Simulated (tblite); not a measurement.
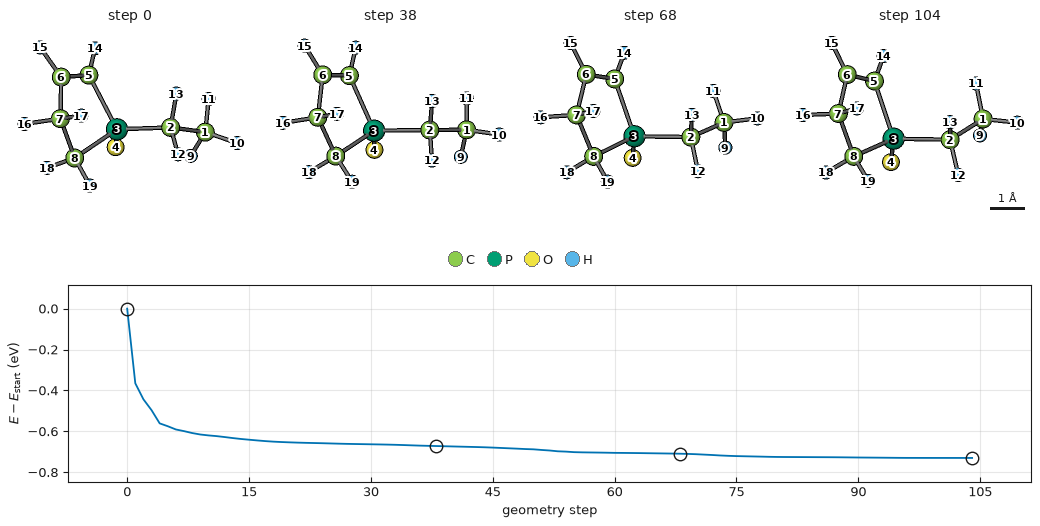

Frames of a relaxation of C6H11OP, marked on the history of the run. A ball-and-stick model, seen at a tilt.

Theory: GFN2-xTB geometry optimisation, gas phase in tblite 0.8.0. 

> What happens along the run?

The energy falls by 0.730 eV in 104 geometry steps. The largest move after the best rigid fit is that of H13, 0.95 Å. Largest moves by element: H 0.95 Å, O 0.46 Å, C 0.40 Å, P 0.32 Å. Among the contacts that change: C2–P3 1.764 → 1.844 Å, C6–C7 1.446 → 1.500 Å, C2–H13 1.131 → 1.090 Å, C6–H15 1.117 → 1.080 Å. Bond angles that change, for instance: P3–C2–H12 115.8° → 106.6°, P3–C8–C7 98.1° → 106.2°, O4–P3–C5 110.5° → 117.9°. Among other motions, torsion angles change about C2–P3 by about 45°. From step 0 to 38: H12 moves most (0.33 Å), energy −0.672 eV. From step 38 to 68: H atoms move most (0.48 Å), energy −0.038 eV. From step 68 to 104: H11 moves most (0.45 Å), energy −0.021 eV.

The GFN2-xTB geometry optimisation behind this (19 atoms in its input) took 0.78 s on one thread of Arm Neoverse V1, with a peak memory of 0.18 GiB. The host was shared, so the time is rough.
